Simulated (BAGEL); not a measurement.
# One shape, several levels: triplet CH4AlNO

Wanted: a comparison of 5 runs (UHF/STO-3G, UHF/3-21G, ROHF/6-31G*, UHF/6-31G*, ROHF/def2-SVPD) of triplet CH4AlNO. 

Program for the calculation: BAGEL 1.2.2.

## Step 1: The system as given

CH4AlNO has 8 atoms, charge 0, and is taken as a triplet. As SMILES of the parent species, `C1[NH][AlH][O]1`. The coordinates come from a PBE0-D4/def2-TZVP relaxation. That shape belongs to the parent species and isn't relaxed for this state.

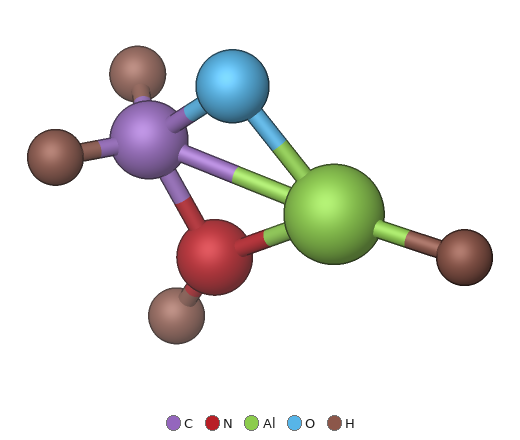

Viewed from a chosen angle; carbon purple, nitrogen red, aluminium green, oxygen blue, hydrogen brown.

## Step 2: The energy at UHF/STO-3G (density fitting with qzvpp-jkfit) (run 1)

File calc.json:

```json
{ "bagel" : [

{
  "title" : "molecule",
  "basis" : "sto-3g",
  "df_basis" : "qzvpp-jkfit",
  "angstrom" : "true",
  "geometry" : [
    { "atom" : "C", "xyz" : [      -0.254000,       0.762000,      -0.440000 ] },
    { "atom" : "N", "xyz" : [       0.576900,       0.253100,       0.654700 ] },
    { "atom" : "Al", "xyz" : [       0.036100,      -1.359500,       0.209100 ] },
    { "atom" : "O", "xyz" : [      -0.820500,      -0.429100,      -0.975000 ] },
    { "atom" : "H", "xyz" : [       0.332400,       1.276900,      -1.213500 ] },
    { "atom" : "H", "xyz" : [      -1.052500,       1.431000,      -0.090700 ] },
    { "atom" : "H", "xyz" : [       1.107700,       0.887000,       1.221500 ] },
    { "atom" : "H", "xyz" : [       0.166000,      -2.878600,       0.578000 ] }
  ]
},

{ "title" : "uhf", "nopen" : 2 },

{ "title" : "print", "file" : "orbitals.molden", "orbitals" : "true" }

]}
```

Command:

```bash
$ BAGEL_NUM_THREADS=1 BAGEL calc.json > calc.out
```

Log:

```text
* using 1 threads per process

  ===============================================================
  ===============================================================

  *** Geometry ***

  { "atom" : "C", "xyz" : [     -0.479990,      1.439971,     -0.831479 ] },
  { "atom" : "N", "xyz" : [      1.090183,      0.478290,      1.237204 ] },
  { "atom" : "Al", "xyz" : [      0.068219,     -2.569083,      0.395142 ] },
  { "atom" : "O", "xyz" : [     -1.550520,     -0.810881,     -1.842483 ] },
  { "atom" : "H", "xyz" : [      0.628145,      2.412991,     -2.293183 ] },
  { "atom" : "H", "xyz" : [     -1.988937,      2.704198,     -0.171398 ] },
  { "atom" : "H", "xyz" : [      2.093250,      1.676187,      2.308300 ] },
  { "atom" : "H", "xyz" : [      0.313695,     -5.439766,      1.092262 ] },

  Number of auxiliary basis functions:      429

  Since a DF basis is specified, we compute 2- and 3-index integrals:
    o Being stored without compression. Storage requirement is 0.003 GB

  Number of basis functions:       28
  Number of electrons      :       38

    * METHOD: MOLECULE                             0.21

  *** Open-shell HF ***

  === Nuclear Repulsion ===
   159.5581368201

      * DIIS with orbital gradients will be used.

  === UHF iteration (sto-3g) ===
      0       -405.91430118          0.04672777           0.04
      1       -406.06236426          0.01945990           0.04
      2       -406.08918810          0.00739788           0.04
      3       -406.09440610          0.00201689           0.04
      4       -406.09636481          0.00058516           0.04
      5       -406.09670404          0.00025709           0.04
      6       -406.09683622          0.00019103           0.04
      7       -406.09687358          0.00007615           0.04
      8       -406.09688339          0.00002566           0.04
      9       -406.09688442          0.00001131           0.04
     10       -406.09688467          0.00000779           0.04
     11       -406.09688481          0.00000779           0.04
     12       -406.09688479          0.00000758           0.04
     13       -406.09688463          0.00000494           0.04
     14       -406.09688456          0.00000193           0.04
     15       -406.09688457          0.00000064           0.04
     16       -406.09688457          0.00000029           0.04
     17       -406.09688457          0.00000015           0.04
     18       -406.09688457          0.00000007           0.04
     19       -406.09688457          0.00000004           0.04
     20       -406.09688457          0.00000003           0.04
     21       -406.09688457          0.00000003           0.04
     22       -406.09688457          0.00000003           0.04
     23       -406.09688457          0.00000003           0.04
     24       -406.09688457          0.00000003           0.04
     25       -406.09688457          0.00000003           0.04
     26       -406.09688457          0.00000003           0.04
     27       -406.09688457          0.00000003           0.04
     28       -406.09688457          0.00000002           0.04
     29       -406.09688457          0.00000001           0.04
     30       -406.09688457          0.00000001           0.04
    * SCF iteration converged.

    * S^2 (UHF) is 2.0283

    * Permanent dipole moment:
           (   -0.575530,    -1.595977,    -0.489605) a.u.

    * METHOD: UHF                                  1.33

    * METHOD: PRINT                                0.00

  ===============================================================
```

Wall time 1.7 s (1 thread of Arm Neoverse N1, shared host); peak memory 0.082 GiB.

## Step 3: The energy at UHF/3-21G (density fitting with qzvpp-jkfit) (run 2)

File calc.json:

```json
{ "bagel" : [

{
  "title" : "molecule",
  "basis" : "3-21g",
  "df_basis" : "qzvpp-jkfit",
  "angstrom" : true,
  "geometry" : [
    { "atom" : "C", "xyz" : [   -0.254000,    0.762000,   -0.440000 ] },
    { "atom" : "N", "xyz" : [    0.576900,    0.253100,    0.654700 ] },
    { "atom" : "Al", "xyz" : [    0.036100,   -1.359500,    0.209100 ] },
    { "atom" : "O", "xyz" : [   -0.820500,   -0.429100,   -0.975000 ] },
    { "atom" : "H", "xyz" : [    0.332400,    1.276900,   -1.213500 ] },
    { "atom" : "H", "xyz" : [   -1.052500,    1.431000,   -0.090700 ] },
    { "atom" : "H", "xyz" : [    1.107700,    0.887000,    1.221500 ] },
    { "atom" : "H", "xyz" : [    0.166000,   -2.878600,    0.578000 ] }
  ]
},
{
  "title" : "uhf",
  "nopen" : 2
},
{
  "title" : "print",
  "file" : "orbitals.molden",
  "orbitals" : true
}

]}
```

Command:

```bash
$ BAGEL_NUM_THREADS=1 BAGEL calc.json > calc.out
```

Log:

```text
* using 1 threads per process

  ===============================================================
  ===============================================================

  *** Geometry ***

  { "atom" : "C", "xyz" : [     -0.479990,      1.439971,     -0.831479 ] },
  { "atom" : "N", "xyz" : [      1.090183,      0.478290,      1.237204 ] },
  { "atom" : "Al", "xyz" : [      0.068219,     -2.569083,      0.395142 ] },
  { "atom" : "O", "xyz" : [     -1.550520,     -0.810881,     -1.842483 ] },
  { "atom" : "H", "xyz" : [      0.628145,      2.412991,     -2.293183 ] },
  { "atom" : "H", "xyz" : [     -1.988937,      2.704198,     -0.171398 ] },
  { "atom" : "H", "xyz" : [      2.093250,      1.676187,      2.308300 ] },
  { "atom" : "H", "xyz" : [      0.313695,     -5.439766,      1.092262 ] },

  Number of auxiliary basis functions:      429

  Since a DF basis is specified, we compute 2- and 3-index integrals:
    o Being stored without compression. Storage requirement is 0.008 GB

  Number of basis functions:       48
  Number of electrons      :       38

    * METHOD: MOLECULE                             0.21

  *** Open-shell HF ***

  === Nuclear Repulsion ===
   159.5581368201

      * DIIS with orbital gradients will be used.

  === UHF iteration (3-21g) ===
      0       -408.75148250          0.06001973           0.07
      1       -408.89586687          0.04018691           0.07
      2       -408.95399799          0.02586718           0.07
      3       -408.98791638          0.00446351           0.07
      4       -408.99939822          0.00251628           0.07
      5       -409.00541402          0.00143371           0.07
      6       -409.00652314          0.00076594           0.07
      7       -409.00759864          0.00038203           0.07
      8       -409.00810303          0.00014671           0.07
      9       -409.00816265          0.00008845           0.07
     10       -409.00818450          0.00003921           0.07
     11       -409.00819078          0.00003081           0.07
     12       -409.00819321          0.00003250           0.07
     13       -409.00819273          0.00003180           0.07
     14       -409.00819285          0.00003215           0.07
     15       -409.00819272          0.00003164           0.07
     16       -409.00819251          0.00003086           0.07
     17       -409.00819011          0.00001462           0.07
     18       -409.00818986          0.00000705           0.07
     19       -409.00818986          0.00000433           0.07
     20       -409.00818991          0.00000165           0.07
     21       -409.00818993          0.00000100           0.07
     22       -409.00818993          0.00000062           0.07
     23       -409.00818993          0.00000024           0.07
     24       -409.00818993          0.00000014           0.07
     25       -409.00818993          0.00000013           0.07
     26       -409.00818993          0.00000014           0.07
     27       -409.00818993          0.00000013           0.07
     28       -409.00818993          0.00000012           0.07
     29       -409.00818993          0.00000012           0.07
     30       -409.00818993          0.00000012           0.07
     31       -409.00818993          0.00000012           0.07
     32       -409.00818993          0.00000010           0.07
     33       -409.00818993          0.00000003           0.07
     34       -409.00818993          0.00000002           0.07
     35       -409.00818993          0.00000001           0.07
     36       -409.00818993          0.00000001           0.07
    * SCF iteration converged.

    * S^2 (UHF) is 2.0137

    * Permanent dipole moment:
           (   -0.232045,    -2.014569,    -0.007568) a.u.

    * METHOD: UHF                                  2.76

    * METHOD: PRINT                                0.01

  ===============================================================
```

Run time: 3.3 s. Hardware: 1 thread of Arm Neoverse N1, shared host; peak memory 0.082 GiB.

## Step 4: A single-point energy at ROHF/6-31G(d) (density fitting with qzvpp-jkfit, spherical functions) (run 3)

File hf.json:

```json
{ "bagel": [

{
  "title": "molecule",
  "basis": "6-31gs.json",
  "df_basis": "qzvpp-jkfit",
  "angstrom": true,
  "geometry": [
    { "atom": "C", "xyz": [   -0.254000,    0.762000,   -0.440000 ] },
    { "atom": "N", "xyz": [    0.576900,    0.253100,    0.654700 ] },
    { "atom": "Al", "xyz": [    0.036100,   -1.359500,    0.209100 ] },
    { "atom": "O", "xyz": [   -0.820500,   -0.429100,   -0.975000 ] },
    { "atom": "H", "xyz": [    0.332400,    1.276900,   -1.213500 ] },
    { "atom": "H", "xyz": [   -1.052500,    1.431000,   -0.090700 ] },
    { "atom": "H", "xyz": [    1.107700,    0.887000,    1.221500 ] },
    { "atom": "H", "xyz": [    0.166000,   -2.878600,    0.578000 ] }
  ]
},
{
  "title": "rohf",
  "nopen": 2
},
{
  "title": "print",
  "file": "orbitals.molden",
  "orbitals": true
}

]}
```

The basis set 6-31G* is read from a file made from the Basis Set Exchange's data (not shown).

Command:

```bash
$ BAGEL_NUM_THREADS=1 BAGEL hf.json > hf.out
```

Log:

```text
* using 1 threads per process

  ===============================================================
  ===============================================================

  *** Geometry ***

  { "atom" : "C", "xyz" : [     -0.479990,      1.439971,     -0.831479 ] },
  { "atom" : "N", "xyz" : [      1.090183,      0.478290,      1.237204 ] },
  { "atom" : "Al", "xyz" : [      0.068219,     -2.569083,      0.395142 ] },
  { "atom" : "O", "xyz" : [     -1.550520,     -0.810881,     -1.842483 ] },
  { "atom" : "H", "xyz" : [      0.628145,      2.412991,     -2.293183 ] },
  { "atom" : "H", "xyz" : [     -1.988937,      2.704198,     -0.171398 ] },
  { "atom" : "H", "xyz" : [      2.093250,      1.676187,      2.308300 ] },
  { "atom" : "H", "xyz" : [      0.313695,     -5.439766,      1.092262 ] },

  Number of auxiliary basis functions:      429

  Since a DF basis is specified, we compute 2- and 3-index integrals:
    o Being stored without compression. Storage requirement is 0.016 GB

  Number of basis functions:       68
  Number of electrons      :       38

    * METHOD: MOLECULE                             0.28

  *** Open-shell HF ***

  === Nuclear Repulsion ===
   159.5581368201

      * DIIS with orbital gradients will be used.

  === ROHF iteration (6-31gs.json) ===
      0       -410.89440868          0.05384319           0.11
      1       -411.08161775          0.03872848           0.11
      2       -411.16919230          0.02492970           0.11
      3       -411.22963055          0.00409848           0.11
      4       -411.24302931          0.00235933           0.11
      5       -411.24957831          0.00139588           0.11
      6       -411.25154356          0.00075451           0.11
      7       -411.25276143          0.00051848           0.11
      8       -411.25362311          0.00030388           0.11
      9       -411.25397391          0.00014111           0.11
     10       -411.25402556          0.00006696           0.11
     11       -411.25403626          0.00002853           0.11
     12       -411.25403644          0.00001703           0.11
     13       -411.25403752          0.00001505           0.11
     14       -411.25403770          0.00001592           0.11
     15       -411.25403730          0.00001310           0.11
     16       -411.25403637          0.00000556           0.11
     17       -411.25403607          0.00000232           0.11
     18       -411.25403617          0.00000139           0.11
     19       -411.25403619          0.00000070           0.11
     20       -411.25403623          0.00000038           0.11
     21       -411.25403623          0.00000020           0.11
     22       -411.25403623          0.00000015           0.11
     23       -411.25403623          0.00000014           0.11
     24       -411.25403623          0.00000015           0.11
     25       -411.25403623          0.00000014           0.11
     26       -411.25403623          0.00000009           0.11
     27       -411.25403623          0.00000005           0.11
     28       -411.25403623          0.00000003           0.11
     29       -411.25403623          0.00000002           0.11
     30       -411.25403623          0.00000001           0.11
    * SCF iteration converged.

    * S^2 (ROHF) is 2.0000

    * Permanent dipole moment:
           (   -0.136196,    -1.898525,     0.094665) a.u.

    * METHOD: ROHF                                 3.56

    * METHOD: PRINT                                0.02

  ===============================================================
```

It took 4.2 s on 1 thread of Arm Neoverse N1, shared host; peak memory 0.088 GiB.

Run 4 isn't shown in full; the table further down has it.

## Step 5: A single-point energy at ROHF/def2-SVPD (density fitting with qzvpp-jkfit) (run 5)

File input.json:

```json
{ "bagel" : [

{
  "title" : "molecule",
  "basis" : "def2-svpd.json",
  "df_basis" : "qzvpp-jkfit",
  "angstrom" : true,
  "geometry" : [
    { "atom" : "C", "xyz" : [      -0.254000,       0.762000,      -0.440000 ] },
    { "atom" : "N", "xyz" : [       0.576900,       0.253100,       0.654700 ] },
    { "atom" : "Al", "xyz" : [       0.036100,      -1.359500,       0.209100 ] },
    { "atom" : "O", "xyz" : [      -0.820500,      -0.429100,      -0.975000 ] },
    { "atom" : "H", "xyz" : [       0.332400,       1.276900,      -1.213500 ] },
    { "atom" : "H", "xyz" : [      -1.052500,       1.431000,      -0.090700 ] },
    { "atom" : "H", "xyz" : [       1.107700,       0.887000,       1.221500 ] },
    { "atom" : "H", "xyz" : [       0.166000,      -2.878600,       0.578000 ] }
  ]
},

{
  "title" : "rohf",
  "nopen" : 2
},

{
  "title" : "print",
  "file" : "orbitals.molden",
  "orbitals" : true
}

]}
```

The basis set def2-SVPD is read from a file made from the Basis Set Exchange's data (not shown).

Command:

```bash
$ BAGEL_NUM_THREADS=1 BAGEL input.json > input.out
```

Log:

```text
* using 1 threads per process

  ===============================================================
  ===============================================================

  *** Geometry ***

  { "atom" : "C", "xyz" : [     -0.479990,      1.439971,     -0.831479 ] },
  { "atom" : "N", "xyz" : [      1.090183,      0.478290,      1.237204 ] },
  { "atom" : "Al", "xyz" : [      0.068219,     -2.569083,      0.395142 ] },
  { "atom" : "O", "xyz" : [     -1.550520,     -0.810881,     -1.842483 ] },
  { "atom" : "H", "xyz" : [      0.628145,      2.412991,     -2.293183 ] },
  { "atom" : "H", "xyz" : [     -1.988937,      2.704198,     -0.171398 ] },
  { "atom" : "H", "xyz" : [      2.093250,      1.676187,      2.308300 ] },
  { "atom" : "H", "xyz" : [      0.313695,     -5.439766,      1.092262 ] },

  Number of auxiliary basis functions:      429

  Since a DF basis is specified, we compute 2- and 3-index integrals:
    o Being stored without compression. Storage requirement is 0.049 GB

  Number of basis functions:      119
  Number of electrons      :       38

    * METHOD: MOLECULE                             0.36

  *** Open-shell HF ***

  === Nuclear Repulsion ===
   159.5581368201

      * DIIS with orbital gradients will be used.

  === ROHF iteration (def2-svpd.json) ===
      0       -410.74227726          0.03564911           0.22
      1       -410.90406052          0.03105928           0.23
      2       -410.98842836          0.02031439           0.23
      3       -411.06643059          0.00326972           0.23
      4       -411.07694893          0.00197942           0.23
      5       -411.08226100          0.00104064           0.23
      6       -411.08425834          0.00055149           0.23
      7       -411.08528307          0.00044237           0.23
      8       -411.08603450          0.00031844           0.23
      9       -411.08672512          0.00019129           0.23
     10       -411.08689213          0.00010761           0.23
     11       -411.08693281          0.00005623           0.23
     12       -411.08693923          0.00002722           0.23
     13       -411.08694493          0.00001745           0.23
     14       -411.08694595          0.00001650           0.23
     15       -411.08694673          0.00001730           0.23
     16       -411.08694571          0.00001498           0.23
     17       -411.08694466          0.00001039           0.23
     18       -411.08694456          0.00000432           0.23
     19       -411.08694487          0.00000221           0.23
     20       -411.08694474          0.00000137           0.24
     21       -411.08694478          0.00000084           0.23
     22       -411.08694475          0.00000062           0.23
     23       -411.08694474          0.00000043           0.23
     24       -411.08694472          0.00000033           0.23
     25       -411.08694471          0.00000035           0.23
     26       -411.08694471          0.00000034           0.23
     27       -411.08694470          0.00000027           0.23
     28       -411.08694471          0.00000018           0.23
     29       -411.08694471          0.00000011           0.23
     30       -411.08694471          0.00000007           0.23
     31       -411.08694471          0.00000004           0.23
     32       -411.08694471          0.00000003           0.23
     33       -411.08694471          0.00000002           0.23
     34       -411.08694471          0.00000001           0.23
     35       -411.08694471          0.00000001           0.23
     36       -411.08694471          0.00000001           0.23
     37       -411.08694471          0.00000001           0.23
     38       -411.08694471          0.00000001           0.23
     39       -411.08694471          0.00000001           0.23
    * SCF iteration converged.

    * S^2 (ROHF) is 2.0000

    * Permanent dipole moment:
           (    0.028503,    -1.581082,     0.254293) a.u.

    * METHOD: ROHF                                 9.49

    * METHOD: PRINT                                0.06

  ===============================================================
```

Run time: 10 s. Hardware: 1 thread of Arm Neoverse N1, shared host; peak memory 0.14 GiB.

## Step 6: Overview of the runs

```
run                                                                level  energy (Eh)  dipole moment (D)   ⟨S²⟩  wall time
  1                        UHF/STO-3G (density fitting with qzvpp-jkfit)  -406.096885               4.49  2.028      1.7 s
  2                         UHF/3-21G (density fitting with qzvpp-jkfit)  -409.008190               5.15  2.014      3.3 s
  3  ROHF/6-31G* (density fitting with qzvpp-jkfit, spherical functions)  -411.254036               4.84  2.000      4.2 s
  4   UHF/6-31G* (density fitting with qzvpp-jkfit, spherical functions)  -411.259468               4.85  2.013      5.4 s
  5                    ROHF/def2-SVPD (density fitting with qzvpp-jkfit)  -411.086945               4.07  2.000       10 s
```

## Step 7: Outcome

| quantity | value |
| --- | --- |
| run 5: total energy | -411.08694 Eh |
| run 5: dipole moment | 4.07 D |
| run 5: ⟨S²⟩ | 2.000 |

What this shows: The dipole moment (its size) runs from 4.07 D (ROHF/def2-SVPD) to 5.15 D (UHF/3-21G). The two ends differ in method and basis. In run 1 the basis is minimal, so the values are rough. All runs together took 25 s, the longest 10 s.
